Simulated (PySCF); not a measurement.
## Electronic structure of TiF (quartet) in real space

```tsv
atom	x (Å)	y (Å)	z (Å)
Ti	0.0000	0.0000	-0.5034
F	0.0000	0.0000	1.2706
```

These are results of PBE0/x2c-TZVPPall, spin-free X2C-1e, Gaussian nucleus, at a bond length of 1.774 Å in PySCF, not measurements.

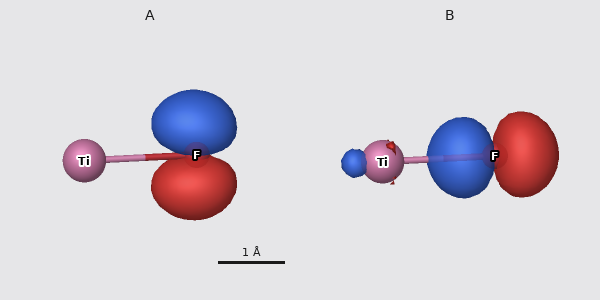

Figure 1. Two frontier β-spin orbitals, each drawn at the value that holds 80 % of its norm (red and blue are the two phases), in no order; of a degenerate pair one member is drawn.

Q: Name the orbitals and rank them from lowest to highest energy.

A: Orbital B: σ, occupied in this spin, −11.55 eV; mainly on F (90 %).
Orbital A: π, occupied in this spin, −11.04 eV; mainly on F (95 %).

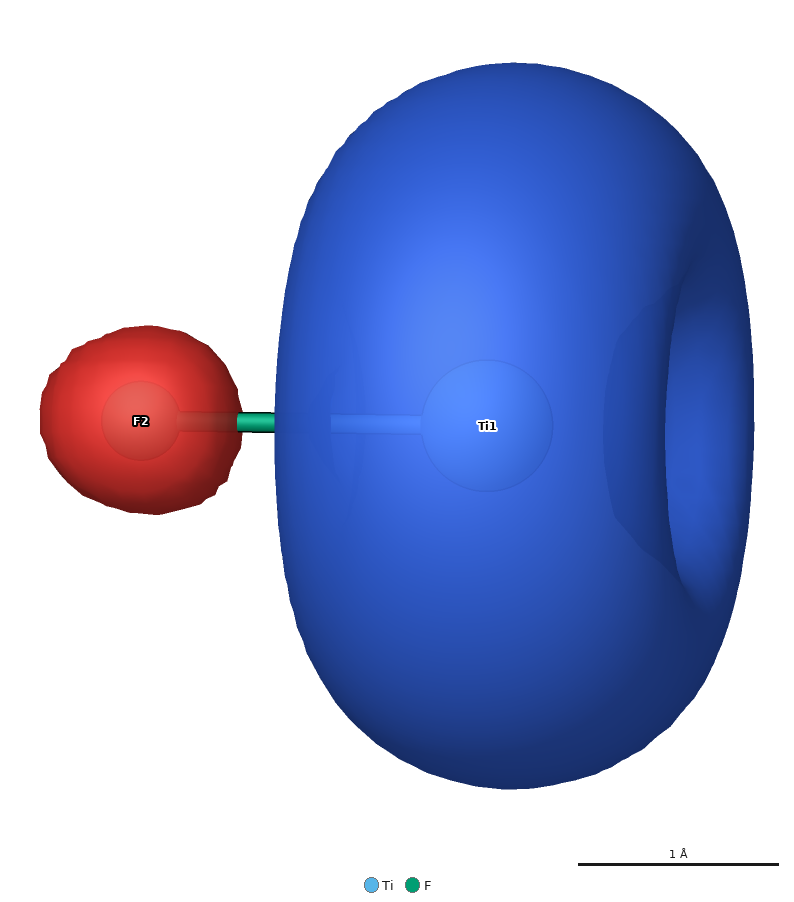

Figure 2. Isosurfaces of the spin density at +0.03 (blue) and −0.03 e/Å³ (red), seen from one side.

Q: Which atoms carry the spin?

A: The unpaired spin (3 electrons) lies mostly on Ti1 (about 3.0), in electrons by Hirshfeld's partition.

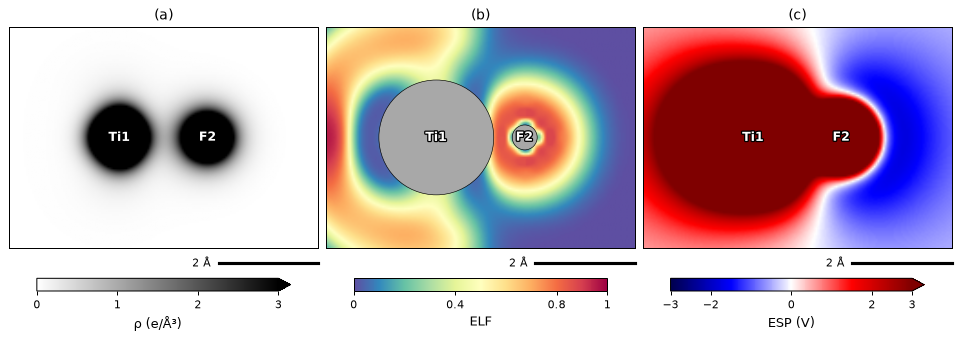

Figure 3. (a) electron density; (b) electron localisation function; (c) electrostatic potential on a plane that holds the molecular axis. Grey discs cover the atomic cores in the ELF map.

Q: Interpret the plot.

A:
- Atoms in the plane: Ti and F.
- Ti–F (1.77 Å): the density is about 1 e/Å³ at the midpoint; the ELF peaks at about 0.85 in the valence shell of F, 0.5 Å from its nucleus, and drops to about 0.20 between the two atoms.
- Outside the dense part of the molecule the potential is most negative (−1.7 V) near F2.
